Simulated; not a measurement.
# Electron–phonon scattering in TiNbCN (TiN-NbC rocksalt ordered along 111)

Aim: how strongly do electrons couple to phonons in TiNbCN (TiN-NbC rocksalt ordered along 111), and what resistivity does that give?

Calculated with an electronic-structure code; DFT PBEsol, scalar-relativistic, plane waves, PAW.

The structure was built from a prototype and need not be the compound's stable phase.

### Step 1. The structure

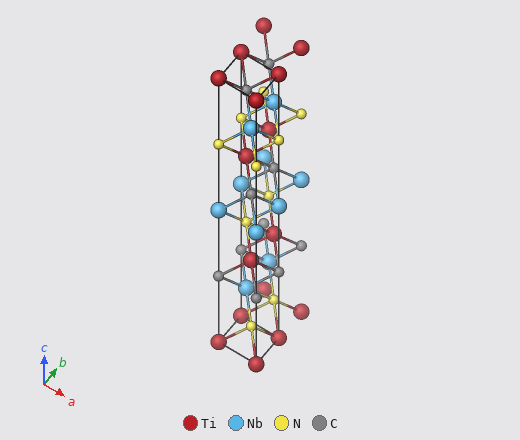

The starting structure, seen from a free direction (titanium red, niobium blue, nitrogen yellow, carbon grey). 1×2×1 cells are drawn. This picture shows the conventional cell, with its axes. Bonds to atoms that aren't drawn are left out. Some periodic images of atoms are drawn too.

### Step 2. Relaxing cell and atoms

The structure is brought to rest under this functional.

input.yaml

```yaml
crystal:
  lattice:
    - [4.355, 2.1775, 2.1775]
    - [2.1775, 4.355, 2.1775]
    - [2.1775, 2.1775, 4.355]
  atoms:
    - { symbol: Ti, position: [0.0, 0.0, 0.0] }
    - { symbol: Nb, position: [0.5, 0.5, 0.5] }
    - { symbol: "N", position: [0.25, 0.25, 0.25] }
    - { symbol: C, position: [0.75, 0.75, 0.75] }
kpoints:
  mp_grid: { grid: [12, 12, 12] }
hamiltonian:
  xc: pbesol
scf:
  occupations: { method: gaussian, width: 0.1 }
output:
  forces: true
  stress: true
  eigenvalues: true
relax:
  adjacent_minimum: "off"
  f_tol: 0.005
  max_steps: 80
  cell: { stress_tol: 0.05 }
```

Started as:

```sh
$ dft run input.yaml --threads 4 --pin off --max-ram 16384MiB --backend cpu --events-out ev --progress --plain --runs-dir out
```

Numbers of over 12 decimals in the logs are rounded to 6 here.

Log:

```text
basis.fft_grid_basis auto: the FFT boxes are laid along the combinations [[1, 0, -1], [0, 1, -1], [0, 0, 1]] of the cell's own vectors, 3.079, 3.079 and 5.334 Å long. The dense box has 24×24×36 points. Along the cell's own vectors, as sized, it would have 36×36×36, 2.25 times as many. Of the 6 symmetry operations that the crystal satisfies within crystal.symmetry.tolerance (time reversal apart; of a slab, those that  [...]
Engine: dft, aarch64-unknown-linux-gnu
Pseudopotentials: kind: paw
Pseudopotential: Ti, paw, valence charge 12, recommended cutoff 420 eV (normal), Ti.paw
Pseudopotential: Nb, paw, valence charge 13, recommended cutoff 420 eV (normal), Nb.paw
Pseudopotential: N, paw, valence charge 5, recommended cutoff 420 eV (normal), N.paw
Pseudopotential: C, paw, valence charge 4, recommended cutoff 420 eV (normal), C.paw
Functional definition: PBEsol
  exchange = pbesol_x
  correlation = pbesol_c
Crystal: 4 atoms, lattice volume = 41.299 Å³
Basis set: ecut = 420 eV, 821 PW (Γ), FFT grids on a1−a3, a2−a3, a3, exchange–correlation on 48×48×72 points (8 copies of the dense FFT grid, shifted against one another)
Bands: 21, of which v1, the nominal top of the filled ones, is band 17 counted from 1 (16 counted from 0)
Symmetry: 6 space group operations
Space group: R3m (ITA 160), of the structure as read, at distance tolerance 3.5e-5 Å
k-points: 189 of 1728 (time reversal used)
Non-local potential: Ti, projectors of the file, l = 0: 3, l = 1: 2, l = 2: 3, l = 3: 1
Non-local potential: Nb, projectors of the file, l = 0: 3, l = 1: 2, l = 2: 2, l = 3: 1
Non-local potential: N, projectors of the file, l = 0: 2, l = 1: 2, l = 2: 1
Non-local potential: C, projectors of the file, l = 0: 2, l = 1: 2, l = 2: 1
PAW form: soft (Blöchl's): semilocal exchange-correlation on the pseudo side does not see the compensation charge
PAW frozen core: Ti, regenerated for the run's functional, and the local potential with it (the file was generated under x = pbe(κ = 0.804, μ = 0.219515), c = pbe(β = 0.066725))
PAW frozen core: Nb, regenerated for the run's functional, and the local potential with it (the file was generated under x = pbe(κ = 0.804, μ = 0.219515), c = pbe(β = 0.066725))
PAW frozen core: N, regenerated for the run's functional, and the local potential with it (the file was generated under x = pbe(κ = 0.804, μ = 0.219515), c = pbe(β = 0.066725))
PAW frozen core: C, regenerated for the run's functional, and the local potential with it (the file was generated under x = pbe(κ = 0.804, μ = 0.219515), c = pbe(β = 0.066725))
PAW one-centre angular grid: Ti, 590 points (default); XC on 64 Gauss nodes
PAW one-centre angular grid: Nb, 590 points (default); XC on 64 Gauss nodes
PAW one-centre angular grid: N, 110 points (default); XC on 64 Gauss nodes
PAW one-centre angular grid: C, 110 points (default); XC on 64 Gauss nodes
Initial density: superposition of atomic densities (neutral atoms: chi_scale 0, normalization atom), corrected by the library's trained network
Initial wavefunctions: pseudopotential atomic-orbital guess
Functional: x = pbesol(κ = 0.804, μ = 0.123457), c = pbesol(β = 0.046)
SCF iter   1: F=—  HF=-7599.258017 eV  |F-HF|=—  |Δ(HF+E_count)|=         —  Δρ=1.26e-2  dr2=7.55e-2  ethr=1.77e-3  ⟨swp⟩=5.0  Hψ=17244  notcnv=0
preconditioner: auto → Kerker (q_TF=auto, 2.641 Å⁻¹)  [metal: Δε(μ)=0.008 eV  Ē_g=7.840 eV  σ=0.100 eV  W_gap=0.04  n_scr=16 (ndim 8)  ℏωp=24.5 eV  f_vac=0.000  D(μ)=1.20/eV (n_scr^D=2)]
SCF iter   2: F=—  HF=-7599.243244 eV  |F-HF|=—  |Δ(HF+E_count)|=   1.48e-2  Δρ=4.55e-3  dr2=1.15e-2  ethr=2.22e-4  ⟨swp⟩=1.2  Hψ=5533  notcnv=0  defer=2
SCF iter   3: F=—  HF=-7599.240741 eV  |F-HF|=—  |Δ(HF+E_count)|=   2.50e-3  Δρ=1.11e-3  dr2=9.12e-4  ethr=3.39e-5  ⟨swp⟩=2.0  Hψ=5566  notcnv=0  defer=2
SCF iter   4: F=—  HF=-7599.240514 eV  |F-HF|=—  |Δ(HF+E_count)|=   2.28e-4  Δρ=2.35e-4  dr2=4.84e-5  ethr=2.68e-6  ⟨swp⟩=2.0  Hψ=5190  notcnv=0  defer=2
SCF iter   5: F=—  HF=-7599.240493 eV  |F-HF|=—  |Δ(HF+E_count)|=   2.11e-5  Δρ=7.14e-5  dr2=3.10e-6  ethr=1.42e-7  ⟨swp⟩=2.0  Hψ=5372  notcnv=0  defer=2
SCF iter   6: F=—  HF=-7599.240492 eV  |F-HF|=—  |Δ(HF+E_count)|=   6.83e-7  Δρ=2.04e-5  dr2=2.80e-7  ethr=9.12e-9  ⟨swp⟩=2.0  Hψ=5599  notcnv=0  defer=2
SCF iter   7: F=-7599.240492 eV  HF=-7599.240492 eV  |F-HF|=7.34e-9  |Δ(HF+E_count)|=   3.82e-8  Δρ=5.22e-6  dr2=1.37e-8  ethr=2.94e-10  ⟨swp⟩=5.1  Hψ=15748  notcnv=0
SCF 1 converged in 7 iterations: F = -7599.240492 eV  dr2 = 1.37e-8
  greatest PAW one-centre occupation: 0.999 electrons in one spin orbital (limit 2), on the Ti atom at site 0 (counted from 0), in its partial waves of l = 0
relax step   1: F+E_penalty+E_count = -7599.24049188 eV  Δ(F+E_penalty+E_count) = +0.000e0 eV  max|allowed force component| = 5.133e-1 eV/Å  Δτ_max = 0.0000 Å  P = -2.561 GPa  Ω = 41.299 Å³  (7 SCF iters, dr2 threshold 1.00e-7 eV, accepted)
Crystal: 4 atoms, lattice volume = 40.902 Å³
Basis set: ecut = 420 eV, 815 PW (Γ), FFT grids on a1−a3, a2−a3, a3, exchange–correlation on 48×48×72 points (8 copies of the dense FFT grid, shifted against one another)
Initial density: handed on by an earlier stage of this run
Initial wavefunctions: those handed on with the density
iter 1 solved again at ethr=1.88e-4 eV; its pass at ethr=3.10e-3 eV (dr2=6.40e-2 eV) is discarded
SCF iter   1: F=—  HF=-7599.321677 eV  |F-HF|=—  |Δ(HF+E_count)|=         —  Δρ=8.74e-3  dr2=6.34e-2  ethr=1.88e-4  ⟨swp⟩=1.0  Hψ=22944  notcnv=0
preconditioner: auto → Kerker (q_TF=auto, 2.646 Å⁻¹)  [metal: Δε(μ)=0.015 eV  Ē_g=7.927 eV  σ=0.100 eV  W_gap=0.09  n_scr=16 (ndim 8)  ℏωp=24.6 eV  f_vac=0.000  D(μ)=1.05/eV (n_scr^D=2)]
SCF iter   2: F=—  HF=-7599.312719 eV  |F-HF|=—  |Δ(HF+E_count)|=   8.96e-3  Δρ=3.95e-3  dr2=1.68e-2  ethr=1.86e-4  ⟨swp⟩=1.9  Hψ=4228  notcnv=0
SCF iter   3: F=—  HF=-7599.309275 eV  |F-HF|=—  |Δ(HF+E_count)|=   3.44e-3  Δρ=1.04e-3  dr2=1.58e-3  ethr=4.93e-5  ⟨swp⟩=2.0  Hψ=4797  notcnv=0
SCF iter   4: F=—  HF=-7599.308831 eV  |F-HF|=—  |Δ(HF+E_count)|=   4.44e-4  Δρ=2.86e-4  dr2=4.86e-5  ethr=4.66e-6  ⟨swp⟩=2.1  Hψ=5351  notcnv=0
SCF iter   5: F=—  HF=-7599.308809 eV  |F-HF|=—  |Δ(HF+E_count)|=   2.22e-5  Δρ=7.52e-5  dr2=4.27e-6  ethr=1.43e-7  ⟨swp⟩=2.0  Hψ=5640  notcnv=0
SCF iter   6: F=-7599.308808 eV  HF=-7599.308808 eV  |F-HF|=5.73e-8  |Δ(HF+E_count)|=   7.29e-7  Δρ=1.39e-5  dr2=9.84e-8  ethr=1.18e-9  ⟨swp⟩=6.1  Hψ=18137  notcnv=0
SCF 2 converged in 6 iterations: F = -7599.308808 eV  dr2 = 9.84e-8
relax step   2: F+E_penalty+E_count = -7599.30880791 eV  Δ(F+E_penalty+E_count) = -6.832e-2 eV  max|allowed force component| = 1.470e-1 eV/Å  Δτ_max = 0.0367 Å  P = -0.433 GPa  Ω = 40.902 Å³  energy of the carried Pulay correction = +8.981e-4 eV  (6 SCF iters, dr2 threshold 4.00e-7 eV, accepted)
Crystal: 4 atoms, lattice volume = 40.752 Å³
Basis set: ecut = 420 eV, 791 PW (Γ), FFT grids on a1−a3, a2−a3, a3, exchange–correlation on 48×48×72 points (8 copies of the dense FFT grid, shifted against one another)
iter 1 solved again at ethr=3.15e-5 eV; its pass at ethr=3.10e-3 eV (dr2=1.07e-2 eV) is discarded
SCF iter   1: F=—  HF=-7599.312957 eV  |F-HF|=—  |Δ(HF+E_count)|=         —  Δρ=4.12e-3  dr2=1.12e-2  ethr=3.15e-5  ⟨swp⟩=1.2  Hψ=24251  notcnv=0
preconditioner: auto → Kerker (q_TF=auto, 2.647 Å⁻¹)  [metal: Δε(μ)=0.024 eV  Ē_g=7.938 eV  σ=0.100 eV  W_gap=0.13  n_scr=16 (ndim 8)  ℏωp=24.7 eV  f_vac=0.000  D(μ)=1.19/eV (n_scr^D=2)]
SCF iter   2: F=—  HF=-7599.311549 eV  |F-HF|=—  |Δ(HF+E_count)|=   1.41e-3  Δρ=1.86e-3  dr2=2.53e-3  ethr=3.15e-5  ⟨swp⟩=1.7  Hψ=4175  notcnv=0
SCF iter   3: F=—  HF=-7599.311068 eV  |F-HF|=—  |Δ(HF+E_count)|=   4.81e-4  Δρ=3.86e-4  dr2=1.85e-4  ethr=7.43e-6  ⟨swp⟩=2.0  Hψ=4547  notcnv=0
SCF iter   4: F=—  HF=-7599.311017 eV  |F-HF|=—  |Δ(HF+E_count)|=   5.11e-5  Δρ=1.41e-4  dr2=1.42e-5  ethr=5.45e-7  ⟨swp⟩=2.0  Hψ=5016  notcnv=0
SCF iter   5: F=—  HF=-7599.311012 eV  |F-HF|=—  |Δ(HF+E_count)|=   4.58e-6  Δρ=3.01e-5  dr2=7.67e-7  ethr=4.18e-8  ⟨swp⟩=2.0  Hψ=5403  notcnv=0
SCF iter   6: F=-7599.311012 eV  HF=-7599.311012 eV  |F-HF|=2.18e-8  |Δ(HF+E_count)|=   1.55e-7  Δρ=8.70e-6  dr2=2.92e-8  ethr=1.18e-9  ⟨swp⟩=5.0  Hψ=16708  notcnv=0
SCF 3 converged in 6 iterations: F = -7599.311012 eV  dr2 = 2.92e-8
relax step   3: F+E_penalty+E_count = -7599.31101220 eV  Δ(F+E_penalty+E_count) = -2.204e-3 eV  max|allowed force component| = 6.176e-2 eV/Å  Δτ_max = 0.0155 Å  P = +0.628 GPa  Ω = 40.752 Å³  energy of the carried Pulay correction = +1.239e-3 eV  (6 SCF iters, dr2 threshold 4.00e-7 eV, accepted)
[...]
relax step   4: F+E_penalty+E_count = -7599.31465898 eV  Δ(F+E_penalty+E_count) = -3.647e-3 eV  max|allowed force component| = 2.176e-2 eV/Å  Δτ_max = 0.0034 Å  P = +0.019 GPa  Ω = 40.829 Å³  energy of the carried Pulay correction = +1.065e-3 eV  (6 SCF iters, dr2 threshold 4.00e-7 eV, accepted)
[...]
relax step   5: F+E_penalty+E_count = -7599.31471718 eV  Δ(F+E_penalty+E_count) = -5.820e-5 eV  max|allowed force component| = 6.911e-3 eV/Å  Δτ_max = 0.0014 Å  P = -0.037 GPa  Ω = 40.835 Å³  energy of the carried Pulay correction = +1.049e-3 eV  (6 SCF iters, dr2 threshold 2.96e-8 eV, accepted)
[...]
relax step   6: F+E_penalty+E_count = -7599.31472897 eV  Δ(F+E_penalty+E_count) = -1.178e-5 eV  max|allowed force component| = 2.842e-3 eV/Å  Δτ_max = 0.0010 Å  P = +0.005 GPa  Ω = 40.833 Å³  energy of the carried Pulay correction = +1.054e-3 eV  (6 SCF iters, dr2 threshold 2.99e-9 eV, accepted)
Initial wavefunctions: pseudopotential atomic-orbital guess (no wavefunctions were taken with the density)
iter 1 solved again at ethr=1.23e-8 eV; its pass at ethr=3.10e-3 eV (dr2=4.18e-6 eV) is discarded
SCF iter   1: F=—  HF=-7599.313750 eV  |F-HF|=—  |Δ(HF+E_count)|=         —  Δρ=5.59e-5  dr2=2.22e-7  ethr=1.23e-8  ⟨swp⟩=3.2  Hψ=29252  notcnv=0
SCF iter   2: F=—  HF=-7599.313747 eV  |F-HF|=—  |Δ(HF+E_count)|=   3.39e-6  Δρ=2.86e-5  dr2=4.14e-8  ethr=6.53e-10  ⟨swp⟩=2.0  Hψ=5316  notcnv=0
SCF iter   3: F=—  HF=-7599.313747 eV  |F-HF|=—  |Δ(HF+E_count)|=   6.17e-8  Δρ=4.67e-6  dr2=1.43e-9  ethr=1.22e-10  ⟨swp⟩=2.0  Hψ=5358  notcnv=0
iter 4 did not close the SCF: its close was put off for the readings that it lacked (scf_convergence_deferred on its scf_iter line)
SCF iter   4: F=-7599.313747 eV  HF=-7599.313747 eV  |F-HF|=9.09e-13  |Δ(HF+E_count)|=   1.59e-9  Δρ=1.78e-7  dr2=5.53e-12  ethr=4.21e-12  ⟨swp⟩=2.0  Hψ=5219  notcnv=0
iter 5 did not close the SCF: its close was put off for the readings that it lacked (scf_convergence_deferred on its scf_iter line)
SCF iter   5: F=-7599.313747 eV  HF=-7599.313747 eV  |F-HF|=3.64e-12  |Δ(HF+E_count)|=  1.82e-12  Δρ=4.33e-8  dr2=7.63e-13  ethr=1.00e-12  ⟨swp⟩=1.0  Hψ=3969  notcnv=0
iter 6 did not close the SCF: its close was put off for the readings that it lacked (scf_convergence_deferred on its scf_iter line)
SCF iter   6: F=-7599.313747 eV  HF=-7599.313747 eV  |F-HF|=9.09e-13  |Δ(HF+E_count)|=  1.82e-12  Δρ=1.34e-8  dr2=8.08e-14  ethr=1.00e-12  ⟨swp⟩=1.0  Hψ=3969  notcnv=0
iter 7 did not close the SCF: its close was put off for the readings that it lacked (scf_convergence_deferred on its scf_iter line)
SCF iter   7: F=-7599.313747 eV  HF=-7599.313747 eV  |F-HF|=1.82e-12  |Δ(HF+E_count)|=    0.00e0  Δρ=3.38e-9  dr2=7.63e-15  ethr=1.00e-12  ⟨swp⟩=1.0  Hψ=3969  notcnv=0
SCF iter   8: F=-7599.313747 eV  HF=-7599.313747 eV  |F-HF|=0.00e0  |Δ(HF+E_count)|=    0.00e0  Δρ=1.26e-9  dr2=1.11e-15  ethr=1.00e-12  ⟨swp⟩=1.7  Hψ=8930  notcnv=0
SCF 7 converged in 8 iterations: F = -7599.313747 eV  dr2 = 1.11e-15
relax step   7: F+E_penalty+E_count = -7599.31374716 eV  Δ(F+E_penalty+E_count) = +9.818e-4 eV  max|allowed force component| = 2.901e-3 eV/Å  Δτ_max = 0.0000 Å  P = -0.032 GPa  Ω = 40.833 Å³  stress off target by 4.14e-2 GPa  SCF on the basis re-selected at this cell (its energy is not comparable with the rows above)  (8 SCF iters)
basis re-selected at this cell: Δ(F+E_penalty+E_count) = +9.818e-4 eV, ΔP = -0.038 GPa vs the last step (what re-selecting the basis moved, of the pressure what is left beyond the Pulay correction that the steps carried, after the strain that the cell walked since its last selection, with what the two solves' SCF thresholds leave and, on support functions, any second-order correction that the steps lacked; it is no m [...]
SCF converged after 8 iterations
Free energy (F): -7599.313747 eV
Harris-Foulkes:  -7599.313747 eV  (|F-HF|=0.00e0)
Internal energy: -7599.308143 eV  (E = F + TS)
E sigma→0 (E₀):  -7599.310945 eV
Entropy (-TS):   -0.005604 eV (-1.401 meV/atom)
Fermi energy:    18.085837 eV
--- Per-component energies (eV) ---
  E_band       = -115.480102
  E_kinetic    = 892.267334
  E_local      = -1477.592038  (includes V_loc(G=0)·N_el)
  E_nonlocal   = 198.407751
  E_hartree    = 524.490847
  E_xc         = -382.882964
  E_vxc        = -475.350645  (∫ρ·V_xc dr)
  E_paw        = -4255.932037  (= ΣΔE_a)
  E_vpaw       = -302.194413  (= ΣTr[D̂ρ^β])
  E_aug_tail   = 0.000213  (compensation charges beyond the density's cutoff)
  E_ewald      = -3098.444542
  E_core_change = 0.377293  (= ΣΔE_core)
  E_smearing   = -0.005604  (= −TS)
  E_closure    = -0.000000  (closes the sum)
  Σ components = -7599.313747   (vs F -7599.313747, Δ=0.00e0)
--- Forces (eV/Å), atoms counted from 1 ---
  atom   1  Ti    -0.00290079    -0.00290079    -0.00290079
  atom   2  Nb     0.00228986     0.00228986     0.00228986
  atom   3  N      0.00153742     0.00153742     0.00153742
  atom   4  C     -0.00092650    -0.00092650    -0.00092650
  max |Σ_I F_I| component: 1.68e-8 eV/Å
--- Stress (GPa, compression-positive) ---
       -0.032127       0.009299       0.009299
        0.009299      -0.032127       0.009299
        0.009299       0.009299      -0.032127
  P = ⅓ Tr σ = -0.0321 GPa (-0.321 kbar)
--- Band table (eV; the first three rows and the last of 189) ---
  k-point 0: bands = [... 13 lower, 16.8112, 16.9805, 16.9805, 17.2188, 17.2292, 17.2292, 18.7119, 18.7119]
  k-point 1: bands = [... 13 lower, 15.8529, 16.2229, 16.3379, 17.1528, 17.7980, 17.8996, 19.0187, 19.6275]
  k-point 2: bands = [... 13 lower, 14.4178, 15.4052, 15.6708, 17.0722, 18.3886, 18.6601, 19.6438, 19.6593]
  k-point 188: bands = [... 13 lower, 13.5341, 14.6437, 14.6437, 18.2722, 18.2722, 18.7145, 18.8633, 18.8633]
--- Relaxed structure (6 steps of the walk, 6 accepted, 1 SCFs on fresh bases) ---
  F+E_penalty+E_count = -7599.31374716 eV   max|allowed force component| = 2.901e-3 eV/Å   (the final SCF, on the basis selected at the relaxed cell)
  cell:  # Å, volume = 40.8331 Å³
    - [4.345315, 2.179382, 2.179382]
    - [2.179382, 4.345315, 2.179382]
    - [2.179382, 2.179382, 4.345315]
  atoms:
    - { symbol: Ti, position: [0.00252295, 0.00252295, 0.00252295] }
    - { symbol: Nb, position: [0.497907, 0.497907, 0.497907] }
    - { symbol: N, position: [0.252844, 0.252844, 0.252844] }
    - { symbol: C, position: [0.746726, 0.746726, 0.746726] }
```

Wall time 31 s (4 threads of Arm Neoverse V1, shared host); peak memory 0.51 GiB.

Relaxation path:

```tsv
step	energy less that of the first step (eV)	largest force component (eV/Å)	pressure (GPa)	volume (Å³)
1	0.0000	0.5133	-2.56	41.30
2	-0.0683	0.1470	-0.43	40.90
3	-0.0705	0.0618	0.63	40.75
4	-0.0742	0.0218	0.02	40.83
5	-0.0742	0.0069	-0.04	40.84
6	-0.0742	0.0028	0.01	40.83
7*	-0.0733	0.0029	-0.03	40.83
```

Relaxation steps marked * repeat the geometry before them on a plane-wave basis chosen anew for their cell, so energy and pressure can jump there.

Forces are held to the 6 operations that the run works with; a distortion that breaks them can't arise in this run.

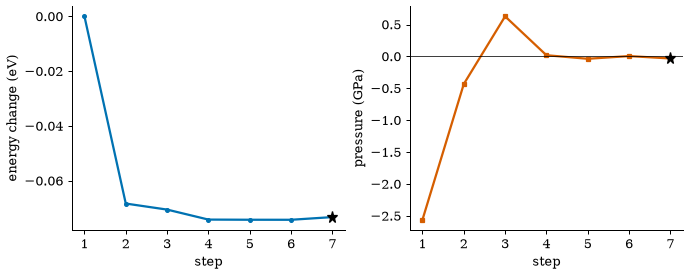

Energy and pressure along the relaxation. Stars mark steps on a basis chosen anew.

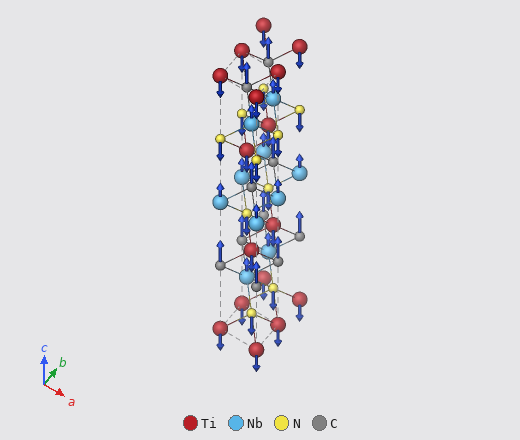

Displacements in the relaxation, exaggerated, measured against the changing cell; the longest in the cell stands for 0.05 Å. Bonds to atoms that aren't drawn are left out. 1×2×1 conventional cells are drawn. Some periodic images of atoms are drawn too.

```tsv
conventional cell, symmetrised	before	after	change
a (Å)	3.079	3.063	-0.5 %
b (Å)	3.079	3.063	-0.5 %
c (Å)	15.086	15.076	-0.1 %
volume (Å³/atom)	10.32	10.21	-1.1 %
```

The atoms that moved most (Å, as changes of fractional coordinates times the final cell):

```tsv
atom	dx	dy	dz	length
C4	-0.028	-0.028	-0.028	0.049
N3	0.025	0.025	0.025	0.043
Ti1	0.022	0.022	0.022	0.038
Nb2	-0.018	-0.018	-0.018	0.032
```

Final coordinates:

```cif
data_structure
_symmetry_space_group_name_H-M 'P 1'
_symmetry_Int_Tables_number 1
_cell_length_a 5.3274
_cell_length_b 5.3274
_cell_length_c 5.3274
_cell_angle_alpha 33.415
_cell_angle_beta 33.415
_cell_angle_gamma 33.415
_cell_volume 40.83
loop_
_atom_site_label
_atom_site_type_symbol
_atom_site_fract_x
_atom_site_fract_y
_atom_site_fract_z
_atom_site_occupancy
Ti1 Ti 0.00252 0.00252 0.00252 1
Nb2 Nb 0.49791 0.49791 0.49791 1
N3 N 0.25284 0.25284 0.25284 1
C4 C 0.74673 0.74673 0.74673 1
```

This step gave:

```yaml
pressure: -0.03213 GPa
volume_per_atom: 10.21 Å³
metallic_on_mesh: yes
gap_on_the_k_mesh: 0 eV
```

The largest force is now 0.0029 eV/Å and the largest stress component 0.032 GPa.

### Step 3. Relaxing tightly for phonons

Phonons are second derivatives about the minimum, so the remaining forces must be small: the thresholds are tightened.

input.yaml

```yaml
crystal:
  lattice:
    - [4.3453150655, 2.1793820546, 2.1793820546]
    - [2.1793820546, 4.3453150655, 2.1793820546]
    - [2.1793820546, 2.1793820546, 4.3453150655]
  atoms:
    - { symbol: Ti, position: [0.0025229516, 0.0025229516, 0.0025229516] }
    - { symbol: Nb, position: [0.4979071028, 0.4979071028, 0.4979071028] }
    - { symbol: "N", position: [0.2528441613, 0.2528441613, 0.2528441613] }
    - { symbol: C, position: [0.7467257843, 0.7467257843, 0.7467257843] }
kpoints:
  mp_grid: { grid: [12, 12, 12] }
hamiltonian:
  xc: pbesol
scf:
  occupations: { method: methfessel_paxton, width: 0.2 }
output:
  forces: true
  stress: true
  eigenvalues: true
relax:
  adjacent_minimum: "off"
  f_tol: 0.001
  max_steps: 60
  cell: { stress_tol: 0.01 }
```

Log:

```text
[the first part of the log is left out]
  E_aug_tail   = 0.000213  (compensation charges beyond the density's cutoff)
  E_ewald      = -3098.618600
  E_core_change = 0.377293  (= ΣΔE_core)
  E_smearing   = 0.002016  (= −TS)
  E_closure    = -0.000000  (closes the sum)
  Σ components = -7599.309888   (vs F -7599.309888, Δ=0.00e0)
--- Forces (eV/Å), atoms counted from 1 ---
  atom   1  Ti    -0.00011874    -0.00011874    -0.00011874
  atom   2  Nb     0.00009739     0.00009739     0.00009739
[...]
P = ⅓ Tr σ = -0.0018 GPa (-0.018 kbar)
--- Band table (eV; the first three rows and the last of 189) ---
[...]
--- Relaxed structure (3 steps of the walk, 3 accepted, 1 SCFs on fresh bases) ---
[...]
cell:  # Å, volume = 40.8263 Å³
    - [4.345323, 2.179636, 2.179636]
    - [2.179636, 4.345323, 2.179636]
    - [2.179636, 2.179636, 4.345323]
  atoms:
    - { symbol: Ti, position: [0.00252022, 0.00252022, 0.00252022] }
    - { symbol: Nb, position: [0.497910, 0.497910, 0.497910] }
    - { symbol: N, position: [0.252852, 0.252852, 0.252852] }
    - { symbol: C, position: [0.746718, 0.746718, 0.746718] }
```

Elapsed: 17 s, on 4 threads; peak memory 0.52 GiB.

Little changed from the start: no atom moved by 0.005 Å and no cell edge by 0.1 %.

Numbers from this step:

- pressure: -0.001848 GPa

The largest force is now 7.1e-4 eV/Å and the largest stress component 0.0019 GPa, small enough for phonons.

(Part 1 of 4 ends here.)

[Logs are printed without paths, hosts, clocks, repeated set-up lines and the standing remarks that a program may print on its own settings, such as how far it seeks lower states.]

[Hosts, paths, dates, database ids (printed as entryN), source tags and the programs' standing remarks are cut or masked in the printed files.]
